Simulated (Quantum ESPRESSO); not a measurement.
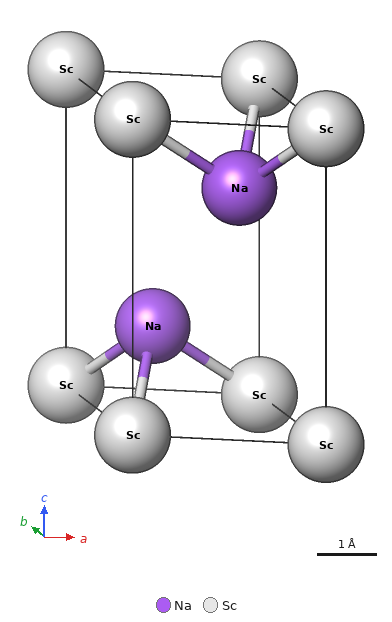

*The input geometry (ball-and-stick view of the cell of the calculation, seen slightly off an axis). An atom can appear more than once, as a periodic image.*

Near neighbours in the periodic cell (some may lie outside the picture): Na has 3 Sc at 2.40 Å; Sc has 6 Na at 2.40 Å.

**Fields calculation of Na2Sc (part 1 of 2)**

Na2Sc (P-3m1, 3 atoms in the cell), computed with Kohn-Sham DFT of a periodic cell, PBEsol, SSSP 1.3 efficiency PBE, no spin polarisation (Quantum ESPRESSO 7.5).

The structure was made by swapping elements on the sites of another compound; it need not be a known phase.

Log:
```
This program is part of the open-source Quantum ESPRESSO suite
     for quantum simulation of materials; please cite
         "P. Giannozzi et al., J. Phys.:Condens. Matter 21 395502 (2009);
         "P. Giannozzi et al., J. Phys.:Condens. Matter 29 465901 (2017);
         "P. Giannozzi et al., J. Chem. Phys. 152 154105 (2020);
          URL
     in publications or presentations arising from this work. More details at

     IMPORTANT: XC functional enforced from input :
     Exchange-correlation= PBESOL
                           (   1   4  10   8   0   0   0)
     Any further DFT definition will be discarded
     Please, verify this is what you really want

     Message from routine setup:
     using ibrav=0 with symmetry is DISCOURAGED, use correct ibrav instead

     G-vector sticks info
     --------------------
     sticks:   dense  smooth     PW     G-vecs:    dense   smooth      PW
     Sum        1237     673    199                58439    23489    3851

     Using Slab Decomposition

     bravais-lattice index     =            0
     lattice parameter (alat)  =       6.3742  a.u.
     unit-cell volume          =     374.3638 (a.u.)^3
     number of atoms/cell      =            3
     number of atomic types    =            2
     number of electrons       =        29.00
     number of Kohn-Sham states=           22
     kinetic-energy cutoff     =      60.0000  Ry
     charge density cutoff     =     440.0000  Ry
     scf convergence threshold =      6.0E-10
     mixing beta               =       0.5000
     number of iterations used =            8  plain     mixing
     Exchange-correlation= PBESOL
                           (   1   4  10   8   0   0   0)

     celldm(1)=   6.374207  celldm(2)=   0.000000  celldm(3)=   0.000000
     celldm(4)=   0.000000  celldm(5)=   0.000000  celldm(6)=   0.000000

     crystal axes: (cart. coord. in units of alat)
               a(1) = (   1.000000   0.000000   0.000000 )
               a(2) = (  -0.500000   0.866025   0.000000 )
               a(3) = (   0.000000   0.000000   1.669109 )

     reciprocal axes: (cart. coord. in units 2 pi/alat)
               b(1) = (  1.000000  0.577350 -0.000000 )
               b(2) = (  0.000000  1.154701  0.000000 )
               b(3) = (  0.000000 -0.000000  0.599122 )

     PseudoPot. # 1 for Na read from file:
     na_pbe_v1.5.uspp.F.UPF
     Pseudo is Ultrasoft, Zval =  9.0
     Generated by new atomic code, or converted to UPF format
     Using radial grid of  819 points,  5 beta functions with:
                l(1) =   0
                l(2) =   0
                l(3) =   1
                l(4) =   1
                l(5) =   2
     Q(r) pseudized with  8 coefficients,  rinner =    1.250   1.250   1.250
                                                       1.250   1.250

     PseudoPot. # 2 for Sc read from file:
     Sc_ONCV_PBE-1.0.oncvpsp.upf
     Pseudo is Norm-conserving, Zval = 11.0
     Generated using ONCVPSP code by D. R. Hamann
     Using radial grid of 1662 points,  6 beta functions with:
                l(1) =   0
                l(2) =   0
                l(3) =   1
                l(4) =   1
                l(5) =   2
                l(6) =   2

     atomic species   valence    mass     pseudopotential
     Na                9.00    22.98980     Na( 1.00)
     Sc               11.00    44.95590     Sc( 1.00)

     12 Sym. Ops., with inversion, found

   Cartesian axes

     site n.     atom                  positions (alat units)
         1        Na     tau(   1) = (  -0.0000000   0.5773503   0.4172773  )
         2        Na     tau(   2) = (   0.5000000   0.2886751   1.2518318  )
         3        Sc     tau(   3) = (   0.0000000   0.0000000   0.0000000  )

     number of k points=    50  Marzari-Vanderbilt smearing, width (Ry)=  0.0037
                       cart. coord. in units 2pi/alat
        k(    1) = (   0.0000000   0.0000000   0.0000000), wk =   0.0049383
        k(    2) = (   0.0000000   0.0000000   0.1198244), wk =   0.0098765
        k(    3) = (   0.0000000   0.0000000   0.2396488), wk =   0.0098765
        k(    4) = (   0.0000000   0.1283001   0.0000000), wk =   0.0296296
        k(    5) = (   0.0000000   0.1283001   0.1198244), wk =   0.0296296
        k(    6) = (   0.0000000   0.1283001   0.2396488), wk =   0.0296296
        k(    7) = (   0.0000000   0.2566001   0.0000000), wk =   0.0296296
        k(    8) = (   0.0000000   0.2566001   0.1198244), wk =   0.0296296
        k(    9) = (   0.0000000   0.2566001   0.2396488), wk =   0.0296296
        k(   10) = (   0.0000000   0.3849002   0.0000000), wk =   0.0296296
        k(   11) = (   0.0000000   0.3849002   0.1198244), wk =   0.0296296
        k(   12) = (   0.0000000   0.3849002   0.2396488), wk =   0.0296296
        k(   13) = (   0.0000000   0.5132002   0.0000000), wk =   0.0296296
        k(   14) = (   0.0000000   0.5132002   0.1198244), wk =   0.0296296
        k(   15) = (   0.0000000   0.5132002   0.2396488), wk =   0.0296296
        k(   16) = (   0.1111111   0.1924501   0.0000000), wk =   0.0296296
        k(   17) = (   0.1111111   0.1924501   0.1198244), wk =   0.0592593
        k(   18) = (   0.1111111   0.1924501   0.2396488), wk =   0.0592593
        k(   19) = (   0.1111111   0.3207501   0.0000000), wk =   0.0592593
        k(   20) = (   0.1111111   0.3207501   0.1198244), wk =   0.0592593
        k(   21) = (   0.1111111   0.3207501   0.2396488), wk =   0.0592593
        k(   22) = (   0.1111111   0.4490502   0.0000000), wk =   0.0592593
        k(   23) = (   0.1111111   0.4490502   0.1198244), wk =   0.0592593
        k(   24) = (   0.1111111   0.4490502   0.2396488), wk =   0.0592593
        k(   25) = (   0.1111111   0.5773503   0.0000000), wk =   0.0296296
        k(   26) = (   0.1111111   0.5773503   0.1198244), wk =   0.0592593
        k(   27) = (   0.1111111   0.5773503   0.2396488), wk =   0.0592593
        k(   28) = (   0.2222222   0.3849002   0.0000000), wk =   0.0296296
        k(   29) = (   0.2222222   0.3849002   0.1198244), wk =   0.0592593
        k(   30) = (   0.2222222   0.3849002   0.2396488), wk =   0.0592593
        k(   31) = (   0.2222222   0.5132002   0.0000000), wk =   0.0592593
        k(   32) = (   0.2222222   0.5132002   0.1198244), wk =   0.0592593
        k(   33) = (   0.2222222   0.5132002   0.2396488), wk =   0.0592593
        k(   34) = (   0.3333333   0.5773503   0.0000000), wk =   0.0098765
        k(   35) = (   0.3333333   0.5773503   0.1198244), wk =   0.0197531
        k(   36) = (   0.3333333   0.5773503   0.2396488), wk =   0.0197531
        k(   37) = (   0.0000000   0.1283001  -0.1198244), wk =   0.0296296
        k(   38) = (   0.0000000   0.1283001  -0.2396488), wk =   0.0296296
        k(   39) = (   0.0000000   0.2566001  -0.1198244), wk =   0.0296296
        k(   40) = (   0.0000000   0.2566001  -0.2396488), wk =   0.0296296
        k(   41) = (   0.0000000   0.3849002  -0.1198244), wk =   0.0296296
        k(   42) = (   0.0000000   0.3849002  -0.2396488), wk =   0.0296296
        k(   43) = (   0.0000000   0.5132002  -0.1198244), wk =   0.0296296
        k(   44) = (   0.0000000   0.5132002  -0.2396488), wk =   0.0296296
        k(   45) = (  -0.1111111   0.3207501  -0.1198244), wk =   0.0592593
        k(   46) = (  -0.1111111   0.3207501  -0.2396488), wk =   0.0592593
        k(   47) = (  -0.1111111   0.4490502  -0.1198244), wk =   0.0592593
        k(   48) = (  -0.1111111   0.4490502  -0.2396488), wk =   0.0592593
        k(   49) = (  -0.2222222   0.5132002  -0.1198244), wk =   0.0592593
        k(   50) = (  -0.2222222   0.5132002  -0.2396488), wk =   0.0592593

     Dense  grid:    58439 G-vectors     FFT dimensions: (  45,  45,  72)

     Smooth grid:    23489 G-vectors     FFT dimensions: (  32,  32,  54)

     Initial potential from superposition of free atoms

     starting charge      28.9848, renormalised to      29.0000
     Starting wfcs are   20 randomized atomic wfcs +    2 random wfcs

     Self-consistent Calculation

     iteration #  1     ecut=    60.00 Ry     beta= 0.50
     Davidson diagonalization with overlap
     ethr =  1.00E-02,  avg # of iterations =  5.5

     total energy              =    -281.32537337 Ry
     estimated scf accuracy    <       0.47122985 Ry

     iteration #  2     ecut=    60.00 Ry     beta= 0.50
     Davidson diagonalization with overlap
     ethr =  1.62E-03,  avg # of iterations =  3.7

     total energy              =    -281.41651753 Ry
     estimated scf accuracy    <       0.65837895 Ry

     iteration #  3     ecut=    60.00 Ry     beta= 0.50
     Davidson diagonalization with overlap
     ethr =  1.62E-03,  avg # of iterations =  1.8

     total energy              =    -281.51422752 Ry
     estimated scf accuracy    <       0.00725511 Ry

     iteration #  4     ecut=    60.00 Ry     beta= 0.50
     Davidson diagonalization with overlap
     ethr =  2.50E-05,  avg # of iterations =  6.0

     total energy              =    -281.51548755 Ry
     estimated scf accuracy    <       0.00090736 Ry

     iteration #  5     ecut=    60.00 Ry     beta= 0.50
     Davidson diagonalization with overlap
     ethr =  3.13E-06,  avg # of iterations =  3.0

     total energy              =    -281.51557652 Ry
     estimated scf accuracy    <       0.00017634 Ry

     iteration #  6     ecut=    60.00 Ry     beta= 0.50
     Davidson diagonalization with overlap
     ethr =  6.08E-07,  avg # of iterations =  1.7

     total energy              =    -281.51558730 Ry
     estimated scf accuracy    <       0.00000814 Ry

     iteration #  7     ecut=    60.00 Ry     beta= 0.50
     Davidson diagonalization with overlap
     ethr =  2.81E-08,  avg # of iterations =  2.2

     total energy              =    -281.51558796 Ry
     estimated scf accuracy    <       0.00000218 Ry

     iteration #  8     ecut=    60.00 Ry     beta= 0.50
     Davidson diagonalization with overlap
     ethr =  7.52E-09,  avg # of iterations =  2.0

     total energy              =    -281.51558839 Ry
     estimated scf accuracy    <       0.00000002 Ry

     iteration #  9     ecut=    60.00 Ry     beta= 0.50
     Davidson diagonalization with overlap
     ethr =  6.06E-11,  avg # of iterations =  3.9

     total energy              =    -281.51558839 Ry
     estimated scf accuracy    <       0.00000002 Ry

     iteration # 10     ecut=    60.00 Ry     beta= 0.50
     Davidson diagonalization with overlap
     ethr =  5.49E-11,  avg # of iterations =  2.0

     End of self-consistent calculation

          k = 0.0000 0.0000 0.0000 (  2949 PWs)   bands (ev):

   -45.1081 -45.0841 -41.4945 -20.4603 -20.0928 -20.0928 -17.0914 -17.0462
   -17.0462 -16.9729 -16.9729 -16.9503   3.1469   6.3909   8.2394   8.9204
     8.9204   9.9341   9.9341  11.0984  19.2308  19.2309

          k = 0.0000 0.0000 0.1198 (  2930 PWs)   bands (ev):

   -45.1071 -45.0851 -41.4945 -20.4603 -20.0928 -20.0928 -17.0804 -17.0445
   -17.0445 -16.9747 -16.9747 -16.9619   3.3336   6.0039   8.0261   8.9199
     8.9199   9.9278   9.9278  11.9016  18.9588  19.4244

          k = 0.0000 0.0000 0.2396 (  2930 PWs)   bands (ev):

   -45.1054 -45.0869 -41.4945 -20.4603 -20.0928 -20.0928 -17.0554 -17.0415
   -17.0415 -16.9878 -16.9776 -16.9776   3.7921   5.2248   7.8727   8.9190
     8.9190   9.9177   9.9177  13.2968  17.2980  19.8291

          k = 0.0000 0.1283 0.0000 (  2927 PWs)   bands (ev):

   -45.1055 -45.0835 -41.4936 -20.4639 -20.1303 -20.1043 -17.0799 -17.0471
   -17.0456 -16.9832 -16.9728 -16.9493   3.4058   6.5761   8.0687   8.8262
     9.1163   9.9055  10.1700  11.1495  17.5441  18.6958

          k = 0.0000 0.1283 0.1198 (  2926 PWs)   bands (ev):

   -45.1046 -45.0844 -41.4936 -20.4639 -20.1302 -20.1043 -17.0771 -17.0468
   -17.0445 -16.9834 -16.9716 -16.9551   3.5920   6.1769   8.0258   8.7642
     9.1161   9.9002   9.9171  12.1155  17.8003  18.7673

          k = 0.0000 0.1283 0.2396 (  2933 PWs)   bands (ev):

   -45.1029 -45.0861 -41.4936 -20.4638 -20.1302 -20.1042 -17.0628 -17.0491
   -17.0443 -16.9767 -16.9741 -16.9724   4.0554   5.3997   7.9792   8.7214
     9.1152   9.7784   9.8887  13.6412  17.1699  18.3886

          k = 0.0000 0.2566 0.0000 (  2930 PWs)   bands (ev):

   -45.0987 -45.0820 -41.4912 -20.4733 -20.2232 -20.1332 -17.0677 -17.0526
   -17.0454 -16.9853 -16.9713 -16.9517   4.1410   7.0378   7.7605   8.6249
     9.6600   9.8409  10.7686  11.2845  15.1360  17.7835

          k = 0.0000 0.2566 0.1198 (  2929 PWs)   bands (ev):

   -45.0980 -45.0827 -41.4912 -20.4732 -20.2229 -20.1332 -17.0776 -17.0626
   -17.0492 -16.9683 -16.9675 -16.9492   4.3260   6.5821   8.0248   8.5048
     9.6602   9.8353  10.0015  12.6015  15.3986  17.2983

          k = 0.0000 0.2566 0.2396 (  2932 PWs)   bands (ev):

   -45.0966 -45.0841 -41.4912 -20.4732 -20.2228 -20.1331 -17.0757 -17.0688
   -17.0491 -16.9677 -16.9579 -16.9558   4.7960   5.8734   8.2434   8.3387
     9.5403   9.6601   9.8210  14.3451  15.8011  16.3007

          k = 0.0000 0.3849 0.0000 (  2932 PWs)   bands (ev):

   -45.0906 -45.0806 -41.4885 -20.4854 -20.3242 -20.1657 -17.0903 -17.0502
   -17.0473 -16.9678 -16.9647 -16.9513   5.2115   7.1759   7.8973   8.4929
     9.7507  10.4375  11.4656  11.5438  13.1874  16.5855

          k = 0.0000 0.3849 0.1198 (  2945 PWs)   bands (ev):

   -45.0903 -45.0809 -41.4885 -20.4853 -20.3240 -20.1656 -17.0964 -17.0686
   -17.0521 -16.9631 -16.9553 -16.9364   5.4003   6.8223   8.1998   8.4050
     9.7440  10.2904  10.4378  12.9438  13.4910  15.4535

          k = 0.0000 0.3849 0.2396 (  2938 PWs)   bands (ev):

   -45.0893 -45.0820 -41.4885 -20.4855 -20.3241 -20.1655 -17.0969 -17.0704
   -17.0546 -16.9606 -16.9558 -16.9334   5.8286   6.4363   8.1728   8.5611
     9.4047   9.7301  10.4357  13.4235  14.3967  15.3789

          k = 0.0000 0.5132 0.0000 (  2932 PWs)   bands (ev):

   -45.0844 -45.0808 -41.4867 -20.4960 -20.3859 -20.1867 -17.1144 -17.0495
   -17.0348 -16.9828 -16.9647 -16.9249   6.1543   7.3377   8.0712   8.1787
     9.7021  11.0807  11.8168  12.0547  12.4057  14.6711

          k = 0.0000 0.5132 0.1198 (  2947 PWs)   bands (ev):

   -45.0844 -45.0807 -41.4867 -20.4961 -20.3859 -20.1866 -17.1154 -17.0536
   -17.0494 -16.9711 -16.9607 -16.9209   6.2812   7.1391   8.1518   8.3992
     9.6937  10.8024  11.0803  11.9619  12.9846  14.8906

          k = 0.0000 0.5132 0.2396 (  2942 PWs)   bands (ev):

   -45.0839 -45.0812 -41.4867 -20.4966 -20.3859 -20.1865 -17.1145 -17.0581
   -17.0495 -16.9711 -16.9564 -16.9209   6.3626   7.2353   8.2871   8.6979
     9.4994   9.6790  11.0780  11.9456  12.9850  15.8889

          k = 0.1111 0.1925 0.0000 (  2924 PWs)   bands (ev):

   -45.1008 -45.0824 -41.4919 -20.4702 -20.1926 -20.1275 -17.0679 -17.0509
   -17.0452 -16.9868 -16.9747 -16.9495   3.9041   6.9195   7.8196   8.6635
     9.5096   9.8320  10.6035  11.2443  16.0926  16.9482

          k = 0.1111 0.1925 0.1198 (  2923 PWs)   bands (ev):

   -45.1000 -45.0832 -41.4919 -20.4702 -20.1925 -20.1275 -17.0679 -17.0527
   -17.0479 -16.9809 -16.9746 -16.9513   4.0874   6.5130   7.9408   8.5858
     9.5097   9.8226   9.9708  12.4552  16.2717  17.0696

          k = 0.1111 0.1925 0.2396 (  2928 PWs)   bands (ev):

   -45.0985 -45.0847 -41.4919 -20.4702 -20.1923 -20.1275 -17.0682 -17.0606
   -17.0447 -16.9802 -16.9661 -16.9562   4.5553   5.7449   8.1271   8.4371
     9.5099   9.6225   9.8080  14.1311  16.4673  17.0245

          k = 0.1111 0.3208 0.0000 (  2926 PWs)   bands (ev):

   -45.0934 -45.0809 -41.4894 -20.4803 -20.2832 -20.1652 -17.0766 -17.0616
   -17.0398 -16.9768 -16.9642 -16.9528   4.8218   7.3343   7.6575   8.4960
     9.6831  10.2242  11.3176  11.4324  14.0930  15.7000

          k = 0.1111 0.3208 0.1198 (  2934 PWs)   bands (ev):

   -45.0929 -45.0815 -41.4894 -20.4803 -20.2830 -20.1652 -17.0821 -17.0678
   -17.0475 -16.9736 -16.9535 -16.9475   5.0031   6.8901   7.9756   8.4200
     9.6701  10.1674  10.2717  12.9359  14.3435  15.5199

          k = 0.1111 0.3208 0.2396 (  2931 PWs)   bands (ev):

   -45.0917 -45.0826 -41.4894 -20.4804 -20.2829 -20.1652 -17.0849 -17.0685
   -17.0497 -16.9744 -16.9540 -16.9406   5.4662   6.2979   8.0963   8.4374
     9.4901   9.6673  10.2384  14.3683  14.9769  15.1958

          k = 0.1111 0.4491 0.0000 (  2948 PWs)   bands (ev):

   -45.0864 -45.0802 -41.4871 -20.4905 -20.3588 -20.1986 -17.1024 -17.0616
   -17.0380 -16.9753 -16.9586 -16.9344   5.9334   7.2217   8.0593   8.3772
     9.5662  10.8524  11.8577  12.0558  12.6195  14.7112

          k = 0.1111 0.4491 0.1198 (  2938 PWs)   bands (ev):
```

Run time: the Quantum ESPRESSO run behind this (3 atoms in its input) took 28 s on one thread of AMD EPYC 9R45 (Zen 5). The host was shared, so the time is rough.
